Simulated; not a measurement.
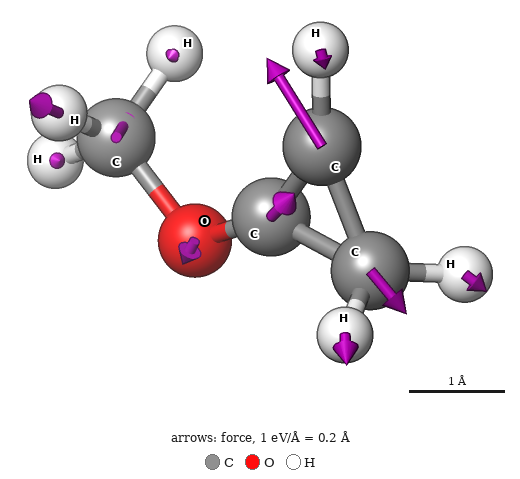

Starting geometry of C4H6O (coarse preliminary run) with the computed forces as purple arrows. A ball-and-stick model, seen from a free direction.

The start comes from a force field.

Theory: RKS PBE-D4/def2-SVP.

Input
```yaml
crystal:
  periodic: [false, false, false]
  atoms:
    - {symbol: C, position_ang: [-1.632900, -0.216400, -0.750500]}
    - {symbol: O, position_ang: [-0.331000, 0.034900, -1.147400]}
    - {symbol: C, position_ang: [0.451300, 0.069400, -0.131300]}
    - {symbol: C, position_ang: [0.755900, 0.007700, 1.162300]}
    - {symbol: C, position_ang: [1.833100, 0.208900, 0.275400]}
    - {symbol: H, position_ang: [-2.293500, -0.168400, -1.670600]}
    - {symbol: H, position_ang: [-2.011800, 0.644900, -0.117800]}
    - {symbol: H, position_ang: [-1.763300, -1.119000, -0.263100]}
    - {symbol: H, position_ang: [0.327500, -0.108600, 2.197900]}
    - {symbol: H, position_ang: [2.493200, -0.621600, 0.164700]}
    - {symbol: H, position_ang: [2.236800, 1.211000, 0.301100]}
basis:
  gaussian: {orbitals: def2-SVP}
hamiltonian: {xc: pbe, dispersion: d4}
relax: {f_tol: 0.03, max_steps: 200}
```

Launched with:
```bash
dft run in.yaml --threads 4 --pin off --events-out ev --progress --plain --max-ram 10444MiB
```

Question: What follows when this structure is relaxed?

Answer: It isn't relaxed: the largest force vector, on C4, is 5.57 eV/Å. The final displacements follow the starting forces only in part (cosine between the two patterns 0.56). The largest move after the best rigid fit is that of H11, 0.14 Å. By element the largest moves are H 0.14 Å, C 0.10 Å, O 0.03 Å. Some distances before and after: C4–C5 1.410 → 1.542 Å, C1–H8 1.034 → 1.111 Å, C1–O2 1.384 → 1.432 Å, C5–H10 1.067 → 1.112 Å. Bond angles that change, for instance: C3–C4–H9 144.2° → 153.7°, C5–C4–H9 152.1° → 144.4°, H10–C5–H11 119.6° → 112.8°. Over 5 accepted moves (6 points after the start) the energy falls by 74.0 kJ/mol. The largest force component goes from 5.1 to 0.0095 eV/Å. The line search rejected the trial step at point 3 of the run, counted from 0. The run took 7 s on 4 threads of Arm Neoverse V1, on a shared host.
